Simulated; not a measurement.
```sh
dft run in.yaml --threads 2 --pin off --events-out ev --progress --plain --max-ram 4352MiB
```

```yaml
crystal:
  periodic: [false, false, false]
  atoms:
    - {symbol: Al, position_ang: [2.049877, 0.736317, 1.026423]}
    - {symbol: Se, position_ang: [0.003818, 0.001357, 0.001864]}
    - {symbol: H, position_ang: [-1.191123, 0.641686, -0.757295]}
    - {symbol: H, position_ang: [-0.751021, -1.339295, -0.215147]}
basis:
  gaussian: {orbitals: "def2-TZVPPD.json"}
total_charge: -1
hamiltonian: {xc: pbe, dispersion: d4}
```

What structure does this define?

Formula AlH₂Se⁻. All atoms lie on one plane.

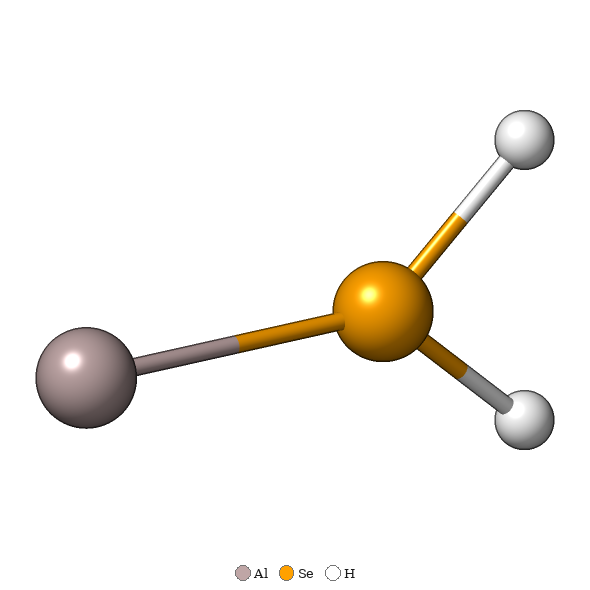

Time and hardware: the PBE-D4/def2-TZVPPD run behind this (4 atoms in its input) took 8.5 s on 2 threads of Intel Xeon Platinum 8259CL. The host was shared, so the time is rough. The program was a development build.
